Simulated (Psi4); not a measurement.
**C5H6 (SMILES C#C/C=C/C), step by step**

Wanted: a geometry optimisation (SVWN-RPA/6-31G**), then the harmonic vibrations (SVWN-RPA/6-31G**) of C5H6. 

Program for the calculation: Psi4 1.11.

**1. The system as given**

C5H6: 11 atoms, total charge 0, spin state singlet. As SMILES, `C#C/C=C/C`. Geometry: relaxed at PBE0-D4/def2-TZVP. The run starts from this shape.

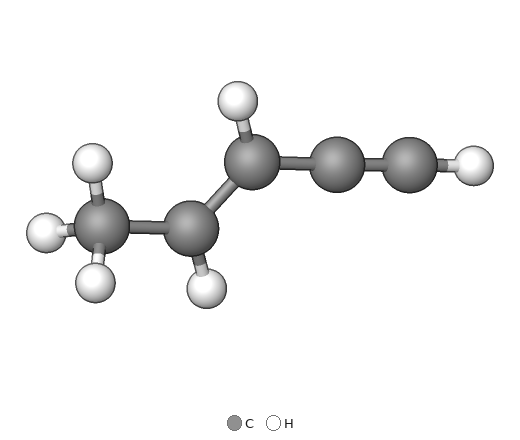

Viewed from a chosen angle; carbon grey, hydrogen white.

**2. A structure relaxation at SVWN-RPA/6-31G(d,p) (density fitting, Cartesian functions) (run 1)**

c5h6.inp reads:

```
memory 1.6 GB

molecule {
  0 1
  C     -1.430580     1.967920     1.820770
  C     -0.880380     1.050040     1.269840
  C     -0.237650    -0.051550     0.653260
  C      0.244930    -0.035310    -0.591380
  C      0.919890    -1.185510    -1.244790
  H     -1.915870     2.784250     2.300450
  H     -0.144620    -0.954560     1.253180
  H      0.141670     0.876790    -1.173860
  H      1.937350    -0.919480    -1.549220
  H      0.391050    -1.481870    -2.156470
  H      0.974220    -2.050710    -0.581790
}

set basis 6-31G**
set reference rks
set geom_maxiter 60

optimize("svwn")
```

Run with:

```bash
psi4 -i c5h6.inp -o c5h6.out -n 1
```

c5h6.out:

```text
[...]
  Running in c1 symmetry.
[...]
  Nuclear repulsion =  138.744460259057547
[...]
  Multiplicity = 1
[...]
  Nalpha       = 18
  Nbeta        = 18
[...]
    Number of basis functions: 105
[...]
   @DF-RKS iter   1:  -192.42247666709707   -1.07027e-01   8.93643e-03 DIIS/ADIIS
[...]
   @DF-RKS iter   7:  -192.92624269743206   -4.06430e-12   8.87870e-09 DIIS
[...]
    Orbital Energies [Eh]
    ---------------------
    Doubly Occupied:
       1A     -9.826544     2A     -9.825878     3A     -9.813188
       4A     -9.811709     5A     -9.805669     6A     -0.750394
       7A     -0.688123     8A     -0.634003     9A     -0.539308
      10A     -0.488389    11A     -0.451969    12A     -0.409355
      13A     -0.390989    14A     -0.361187    15A     -0.334797
      16A     -0.306025    17A     -0.251352    18A     -0.219978
[...]
  @DF-RKS Final Energy:  -192.92624269743206
   => Energetics <=
    Nuclear Repulsion Energy =            138.3473519829155407
    One-Electron Energy =                -533.3514772198050196
    Two-Electron Energy =                 230.1180075775035618
    DFT Exchange-Correlation Energy =     -28.0401250380461455
    Empirical Dispersion Energy =           0.0000000000000000
    VV10 Nonlocal Energy =                  0.0000000000000000
    Total Energy =                       -192.9262426974320590
[...]
 Multipole Moments:
 ------------------------------------------------------------------------------------
     Multipole            Electronic (a.u.)      Nuclear  (a.u.)        Total (a.u.)
 ------------------------------------------------------------------------------------
 L = 1.  Multiply by 2.5417464519 to convert [e a0] to [Debye]
 Dipole X            :         -2.4047269            2.5984559            0.1937289
 Dipole Y            :          3.0810938           -3.2900019           -0.2089081
 Dipole Z            :          3.2707703           -3.5706859           -0.2999155
 Magnitude           :                                                    0.4136699
[...]
  -Total Gradient:
     Atom            X                  Y                   Z
    ------   -----------------  -----------------  -----------------
       1        0.000025208411     0.000085167832    -0.000144235801
       2       -0.000018289689    -0.000078985048     0.000119273448
       3       -0.000021680880     0.000056898844     0.000004035044
       4        0.000028019943    -0.000040665715    -0.000034030772
       5       -0.000018431060     0.000028541547     0.000018286510
       6       -0.000005410003    -0.000039039414     0.000050253855
       7        0.000009047289    -0.000007816400    -0.000015181699
       8       -0.000006229215     0.000006623661     0.000010430338
       9       -0.000000966648    -0.000003542889    -0.000004047770
      10        0.000005362544    -0.000001250839    -0.000001799285
      11        0.000002319561    -0.000000538924    -0.000005300967
[...]
```

Standard output:

```text
Interior angle of 179.6 for bend B([5, 0, 2]) can't work in good torsion
Interior angle of 179.6 for bend B([5, 0, 2]) can't work in good torsion
Optimizer: Optimization complete!
```

It took 20 s on 1 thread of Intel Xeon 6975P-C (Granite Rapids), shared host; peak memory 0.47 GiB.

Step by step:

```csv
step,energy from the first frame kept (eV),largest force (eV/Å)
0,0.0000,1.8597
1,-0.0292,0.2140
2,-0.0300,0.0466
3,-0.0302,0.0113
4,-0.0302,0.0087
```

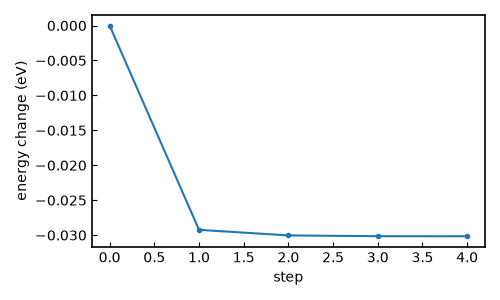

Energy along the run.

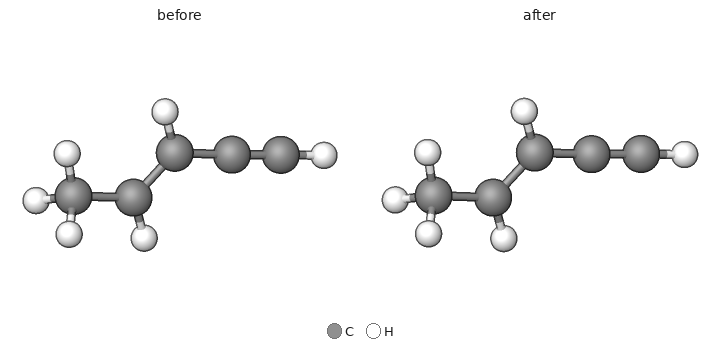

Before and after, at one scale.

After the run. Bond lengths: C1–C2 1.218 Å, C2–C3 1.405 Å, C3–C4 1.345 Å, C4–C5 1.476 Å, C1–H6 1.075 Å, C3–H7 1.101 Å, C4–H8 1.098 Å, C5–H9 1.106 Å, C5–H10 1.106 Å, C5–H11 1.102 Å. Some angles: C1–C2–C3 178.2°, C2–C3–C4 124.5°, C3–C4–C5 124.1°, C2–C1–H6 179.1°, C2–C3–H7 117.0°, C4–C3–H7 118.5°, C3–C4–H8 118.2°, C5–C4–H8 117.7°, C4–C5–H9 111.4°, C4–C5–H10 111.4°.

**3. The harmonic vibrations at SVWN-RPA/6-31G(d,p) (Cartesian functions) (run 2)**

c5h6.py reads:

```python
import psi4

psi4.set_memory('1600 MB')
psi4.set_num_threads(1)
psi4.set_output_file('c5h6.out', False)

m = psi4.geometry("""
0 1
C     -1.435052     1.966984     1.832965
C     -0.876986     1.043516     1.267114
C     -0.238861    -0.045716     0.650910
C      0.248816    -0.033594    -0.602689
C      0.917776    -1.183856    -1.240923
H     -1.925343     2.791474     2.317912
H     -0.137233    -0.966823     1.245612
H      0.144654     0.887946    -1.191314
H      1.948209    -0.930830    -1.551322
H      0.392562    -1.496694    -2.162033
H      0.967107    -2.051414    -0.562725
""")

options = {'t': 298.15, 'rotational_symmetry_number': 1, 'scf_type': 'pk'}
psi4.set_options(options)

e, wfn = psi4.frequency('svwn/6-31G**', return_wfn=True)
print(f'svwn/6-31G** energy: {e:.10f} Eh')
print('wavenumbers / cm^-1:', wfn.frequencies().np.round(1))
```

Run with:

```bash
python c5h6.py
```

c5h6.out, cut to the lines that bear on the results:

```text
[...]
  Running in c1 symmetry.
[...]
  Nuclear repulsion =  138.347352562736347
[...]
  Multiplicity = 1
[...]
  Nalpha       = 18
  Nbeta        = 18
[...]
    Number of basis functions: 105
[...]
   @RKS iter   1:  -192.42771589629973   -1.31554e-01   8.88100e-03 ADIIS/DIIS
[...]
  -Total Gradient:
     Atom            X                  Y                   Z
    ------   -----------------  -----------------  -----------------
       1        0.000022792739     0.000088146740    -0.000140708175
       2       -0.000015965553    -0.000079966640     0.000114471014
       3       -0.000021599155     0.000052973118     0.000007375391
       4        0.000025975292    -0.000034950611    -0.000034773947
       5       -0.000013531987     0.000020492361     0.000014264135
       6       -0.000005836748    -0.000038182079     0.000050560300
       7        0.000009572200    -0.000006349395    -0.000017947025
       8       -0.000006524939     0.000005368035     0.000012462908
       9       -0.000002468406    -0.000002463080    -0.000002375349
      10        0.000004381251     0.000000094611    -0.000000027813
      11        0.000002155765     0.000000229573    -0.000005619031
[...]
   @RKS iter  13:  -192.92620374429765   -2.98428e-12   2.84080e-09 DIIS
[...]
  @RKS Final Energy:  -192.92620374429765
   => Energetics <=
    Nuclear Repulsion Energy =            138.3473525627363472
    One-Electron Energy =                -533.3513148246410083
    Two-Electron Energy =                 230.1178537530225299
    DFT Exchange-Correlation Energy =     -28.0400952354154782
    Empirical Dispersion Energy =           0.0000000000000000
    VV10 Nonlocal Energy =                  0.0000000000000000
    Total Energy =                       -192.9262037442976521
[...]
  ==> Harmonic Vibrational Analysis <==
[...]
  Freq [cm^-1]                 166.4904            169.2939            211.7269
[...]
  IR activ [km/mol]             1.0867              2.7252              0.3347
[...]
  Freq [cm^-1]                 384.0375            477.3848            527.4443
[...]
  Freq [cm^-1]                1270.8394           1354.5426           1412.9303
[...]
  Freq [cm^-1]                1427.2668           1693.1655           2186.4879
[...]
  Freq [cm^-1]                2969.4913           3033.3318           3063.3422
[...]
  Freq [cm^-1]                3073.5082           3102.8092           3418.2116
[...]
```

On the terminal:

```text
Warning: used thermodynamics relations inappropriate for low-frequency modes: ['166.4904' '169.2939' '211.7269' '384.0375' '477.3848' '527.4443'
 '539.4656' '594.1978']
svwn/6-31G** energy: -192.9262037443 Eh
wavenumbers / cm^-1: [ 166.5  169.3  211.7  384.   477.4  527.4  539.5  594.2  788.4  892.6
  943.8 1012.3 1064.3 1122.1 1256.  1270.8 1354.5 1412.9 1427.3 1693.2
 2186.5 2969.5 3033.3 3063.3 3073.5 3102.8 3418.2]
```

Run time: 3.2 min. Hardware: 1 thread of Intel Xeon 6975P-C (Granite Rapids), shared host; peak memory 0.62 GiB.

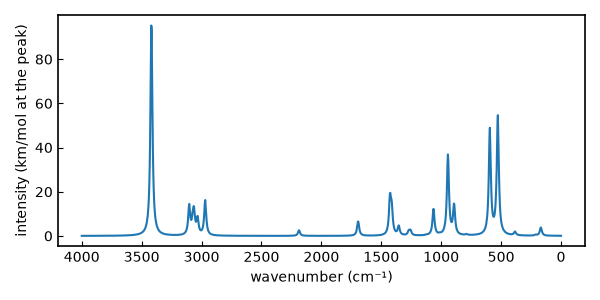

Harmonic infrared spectrum, unscaled, lines broadened by 10 cm⁻¹.

**4. Outcome**

| quantity | value |
| --- | --- |
| run 1, SVWN-RPA/6-31G**: total energy at the end | -192.92624 Eh |
| run 1, SVWN-RPA/6-31G**: dipole moment | 1.05 D |
| run 1, SVWN-RPA/6-31G**: HOMO energy | -5.99 eV |
| run 1, SVWN-RPA/6-31G**: LUMO energy | -1.94 eV |
| run 1, SVWN-RPA/6-31G**: HOMO–LUMO gap | 4.04 eV |
| run 2, SVWN-RPA/6-31G**: total energy | -192.92620 Eh |
| run 2, SVWN-RPA/6-31G**: lowest harmonic wavenumber | 166 cm⁻¹ |
| run 2, SVWN-RPA/6-31G**: highest harmonic wavenumber | 3418 cm⁻¹ |
| run 2, SVWN-RPA/6-31G**: zero-point energy | 228.2 kJ/mol |
| run 2, SVWN-RPA/6-31G**: ideal-gas entropy at 298.15 K (symmetry number 1 as used) | 74.5 cal/(mol K) |

In words: The optimisation (run 1, SVWN-RPA/6-31G**) took 5 steps and changed the energy by -0.030 eV. All 27 modes (run 2, SVWN-RPA/6-31G**) are real, so the shape is a minimum at this level.
